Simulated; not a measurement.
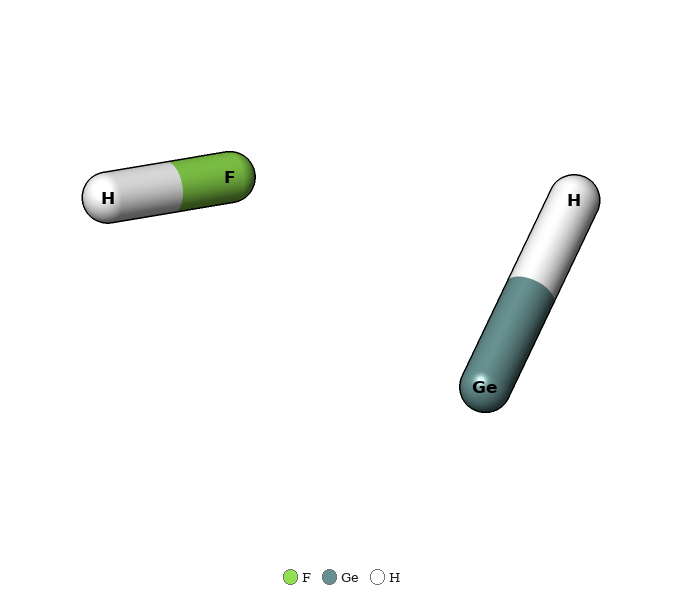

Charge +1, singlet. Computed geometry: PBE0-D4/def2-TZVP optimisation. No frequency run is at hand to confirm it as a minimum. Method: RKS PBE0-D4/def2-TZVPP.

Question: Estimate the LUMO energy (Kohn–Sham orbital).

Answer: −9.23 eV.

Question: Give the HOMO energy (Kohn–Sham orbital) at this level.

Answer: −13.99 eV.

Timing: the PBE0-D4/def2-TZVPP run behind this (4 atoms in its input) took 0.9 s of wall time on 2 threads of Arm Neoverse V1. The host was shared, and the program was a development build.
